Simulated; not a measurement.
CH$_{5}$Cl$_{2}$Ga: several calculations on one system

## 1. Relaxation

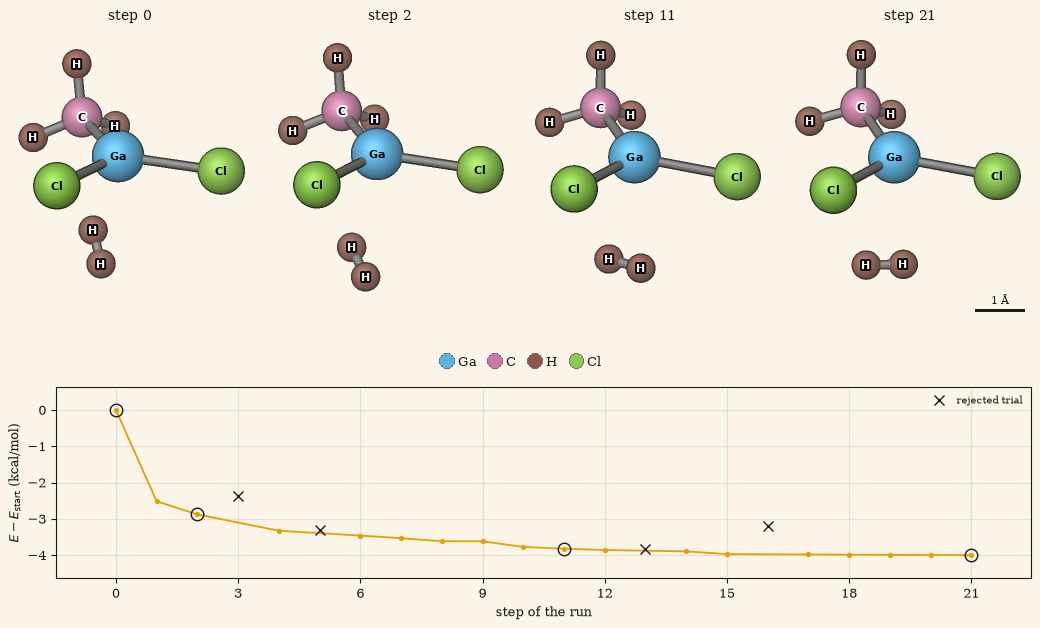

Frames of a relaxation of CH₅Cl₂Ga, marked on the history of the run. A ball-and-stick model, seen from a free direction.

The run was meant to prepare an end point of a later path (reaction) calculation, from a guessed geometry; whether the relaxed structure still is that end point isn't judged here.

The calculation used RKS r2SCAN/def2-SVP.

Input file:
```yaml
crystal:
  periodic: [false, false, false]
  atoms:
    - { symbol: Ga, position_ang: [0.008816, 0.184827, 0.229087] }
    - { symbol: C, position_ang: [0.011563, 0.165655, 2.195029] }
    - { symbol: H, position_ang: [-0.950647, -0.212369, 2.566564] }
    - { symbol: H, position_ang: [0.846627, -0.446872, 2.56164] }
    - { symbol: H, position_ang: [0.148687, 1.192526, 2.565693] }
    - { symbol: Cl, position_ang: [1.822067, 0.068049, -0.918946] }
    - { symbol: Cl, position_ang: [-1.797338, 0.344338, -0.925726] }
    - { symbol: H, position_ang: [-0.303067, -2.502975, 0.814924] }
    - { symbol: H, position_ang: [-0.217008, -1.952279, 1.266236] }
basis:
  gaussian: { orbitals: def2-SVP }
hamiltonian:
  xc: r2scan
relax:
  f_tol: 0.03
  max_steps: 50
```

Command:
```bash
dft run input.yaml --threads 4 --pin off --max-ram 5120MiB --backend cpu --events-out ev --progress --plain --runs-dir out
```

Q: Describe the path.

A: Over 17 accepted moves (21 points after the start) the energy falls by 4.00 kcal/mol. Largest force component: 1.4 eV/Å at the start, 0.0022 eV/Å at the end. The line search rejected the trial steps at points 3, 5, 13, 16 of the run, counted from 0. The forces were under the threshold at step 15 (counted from 0), but the run went on from there. The largest move after the best rigid fit is that of H9, 0.82 Å. Largest moves by element: H 0.82 Å, Cl 0.23 Å, C 0.21 Å, Ga 0.18 Å. Some distances before and after: H8–H9 0.717 → 0.761 Å, Ga1–C2 1.966 → 1.940 Å. From step 0 to 2: H9 moves most (0.39 Å), energy −2.88 kcal/mol. From step 2 to 11: H8 moves most (0.40 Å), energy −0.94 kcal/mol. From step 11 to 21: H9 moves most (0.29 Å), energy −0.18 kcal/mol.

```
step  E − E(0), kcal/mol  largest force component, eV/Å      note
   0                0.00                         1.3778          
   1               -2.51                         0.3620          
   2               -2.88                         0.7990          
   3               -2.38                         0.7734  rejected
   4               -3.33                         0.1357          
   5               -3.30                         0.4590  rejected
   6               -3.46                         0.1102          
   7               -3.53                         0.1169          
   8               -3.61                         0.0714          
   9               -3.62                         0.5504          
  10               -3.77                         0.1844          
  11               -3.82                         0.1520          
  12               -3.86                         0.0306          
  13               -3.84                         0.2875  rejected
  14               -3.89                         0.0359          
  15               -3.97                         0.0229          
  16               -3.19                         1.3670  rejected
  17               -3.98                         0.0147          
  18               -3.99                         0.0200          
  19               -3.99                         0.0895          
  20               -4.00                         0.0536          
  21               -4.00                         0.0022
```

Limits of the set-up: the start holds two separate molecules, 2.3 Å apart at their closest, whose relative position is a soft coordinate and is computed without a dispersion correction.

## 2. Relaxation

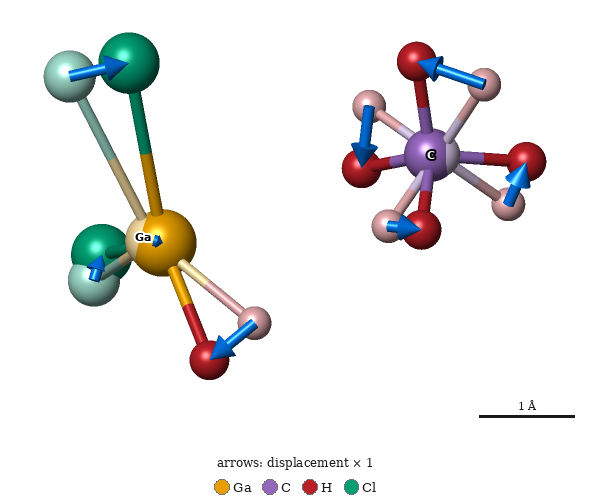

A relaxation of CH₅Cl₂Ga. The starting structure is drawn faded, the final one solid; blue arrows show the displacements, at their true length. The two geometries are superimposed by the best rigid fit.

A ball-and-stick model, seen from a free direction.

The run was meant to prepare an end point of a later path (reaction) calculation, from a guessed geometry; whether the relaxed structure still is that end point isn't judged here.

All numbers below come from an electronic-structure code, RKS r2SCAN/def2-SVP. (no spin polarisation; force threshold 0.03 eV/Å; at most 50 steps)

**What happened in the run?**

The atom that moves furthest after the best rigid fit is an H atom (0.77 Å). Largest moves by element: H 0.77 Å, Cl 0.64 Å, Ga 0.10 Å, C 0.07 Å. Near-neighbour distances that change, for instance: C–Ga 3.176 → 3.030 Å, Ga–H 1.558 → 1.542 Å, Cl–Ga 2.139 → 2.146 Å, C–H 1.108 → 1.101 Å. Over 14 accepted moves (16 points after the start) the energy falls by 18.3 kJ/mol. The largest force component goes from 0.58 to 0.015 eV/Å. The line search rejected the trial steps at points 13, 15 of the run, counted from 0. The forces were under the threshold at step 12 (counted from 0), but the run went on from there. The run took 38 s on 4 threads of Arm Neoverse V1 (shared host), peak memory 0.19 GiB.

## 3. Path

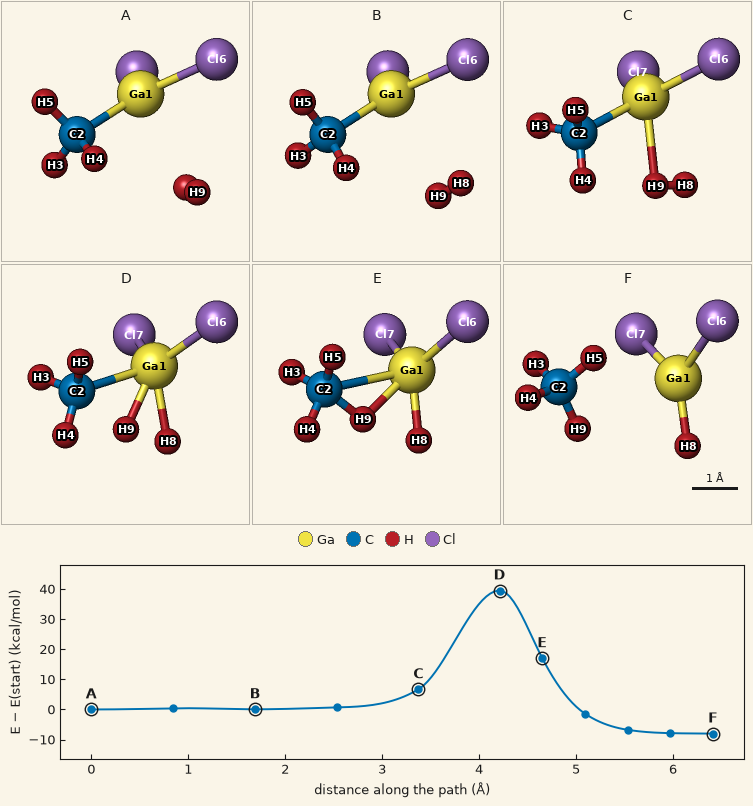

A search for the minimum-energy path of CH5Cl2Ga, made up at the start of CH3Cl2Ga and H2 by the nudged elastic band. Images are numbered from 0 (start) to 10 (end). Frames A to F are images 0, 2, 4, 5, 6, 10. The picture is a ball-and-stick view, seen at a tilt.

Computed with RKS r2SCAN/def2-SVP. Set-up: 9 movable images; climbing image; force threshold 0.05 eV/Å; iteration limit 60; starting path through a guess of the saddle point.

What happens along the path, and what is the barrier?

Answer. Forward barrier 39.5 kcal/mol, backward barrier 47.5 kcal/mol, with image 5 at the top; the reaction energy is −8.0 kcal/mol. The path has more than one stage, and so few images may leave a stage unresolved. Breaking: Ga1–C2 (1.94 → 2.13 at the top → 3.03 Å), H8–H9 (0.76 → 1.11 at the top → 2.70 Å). Forming: C2–H9 (3.24 → 1.52 at the top → 1.10 Å), Ga1–H8 (2.55 → 1.74 at the top → 1.54 Å). The band converged in 20 iterations. The largest component of the band force went from 11 to 0.039 eV/Å. The climbing image converged on the top of the path. Its vibrational analysis gives one imaginary mode (1497i cm⁻¹), as a transition state must have.

Limits of the set-up: the start holds two separate molecules, 2.6 Å apart at their closest, whose relative position is a soft coordinate and is computed without a dispersion correction.

The run took 5.9 min on 4 threads of Arm Neoverse V1, with other jobs on the host, peak memory 0.22 GiB.
